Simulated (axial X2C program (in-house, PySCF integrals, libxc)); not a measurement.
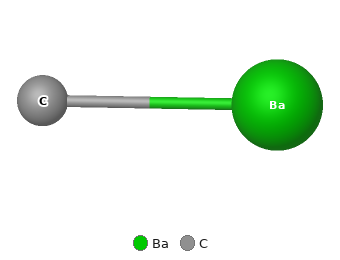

Figure 1. The molecule at the reference distance of 2.590 Å.

Relativistic diatomic calculation for BaC⁻

BaC⁻, single determinant with M_S = 5/2 and |Λ| = 1 (not the lowest found). Level asked for: PBE0, spin-free X2C-1e, Ba dyall-acv3z, C dyall-av3z (cores contracted) (axial X2C program (in-house, PySCF integrals, libxc)).

Input file:
```
{"zs": [56, 6], "q": -1, "bas": ["dyall-acv3z", "dyall-av3z"], "levels": ["PBE0", "HF", "M06"], "cc": true, "r0": 2.28, "thr": -2.0, "nmax": 90, "npts": 10, "nst": 2, "ntry": 6}
```

The line is the task of a batch: nuclear charges, charge, bases, the levels to run, a first guess of the distance and further settings. This report covers PBE0 without spin-orbit coupling. The log is that of the reference distance 2.59 Å, started from orbitals converged before.

Hardware: 1 thread of Arm Neoverse V1, 24 GiB of memory available, shared host.

Launched within a batch (the task file carries these settings):
```bash
python <driver script> task.json out
```

Output:
```
spin-free X2C-1e  PBE0
basis functions 219  fitting functions 1118  grid points 5084
iter        total energy     max residual
   1      -8172.378658863     2.46e-05
   2      -8172.378658886     2.31e-05
   3      -8172.378658899     6.24e-06
   4      -8172.378658901     2.47e-06
converged
one-electron -11298.77341344  Coulomb 3262.87796762  exact exchange -50.55003390  xc functional -154.58319574  nuclear repulsion 68.65001655
```

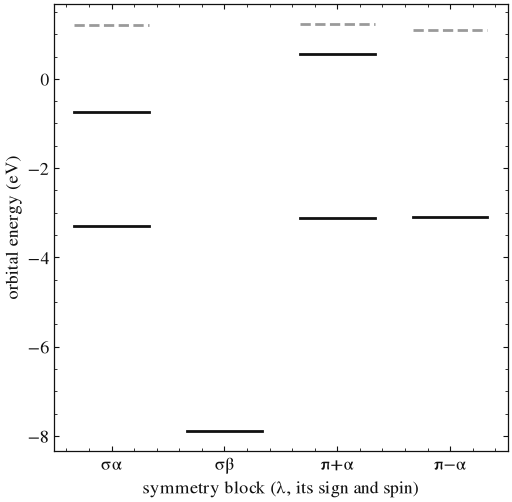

Figure 2. Orbital energies near the frontier at 2.59 Å, filled (solid) and empty (dashed); a label such as π−α means λ = −1 and α spin. The highest filled orbital (π+α; 77 % Ba p, 18 % Ba d) lies at 0.55 eV, the lowest empty one (π−α; 96 % Ba p, 3 % Ba d) at 1.09 eV. A filled level above zero is held only by the finite basis .

Outcome:

```
                    quantity                                        value
                     outcome  not converged in a step after the SCF shown
largest ⟨S²⟩ along the curve                                         8.75
                   wall time                                          6 s
                 peak memory                                        1 GiB
```

What went wrong:

The SCF whose log is shown converged, but a later step did not. The run therefore gave no full result.
